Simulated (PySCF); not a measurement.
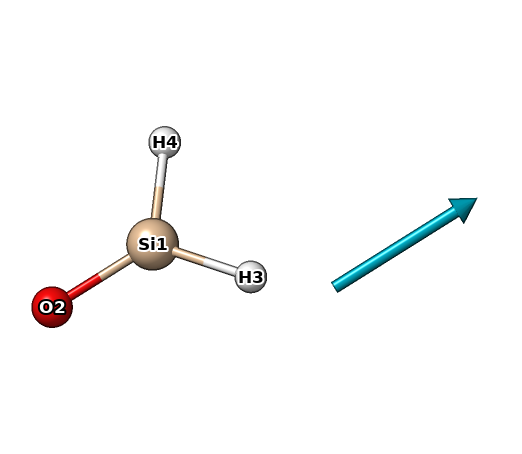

The arrow beside the molecule shows the direction of the dipole moment, from the negative to the positive end (its length means nothing). Computed geometry: PBE0/def2-TZVP optimisation. Level of theory: RKS-based PBE0, Si def2-TZVP, O def2-TZVP, H def2-TZVP; non-relativistic; density fitting (PySCF 2.14.0).

Q: How large is the dipole moment?

A: 3.69 D; it points from the side of O2 to the side of H3, H4 (the outermost atoms at the two ends).

Run time: the PySCF run behind this (4 atoms in its input) took 8.2 s on 4 threads (processor not recorded).
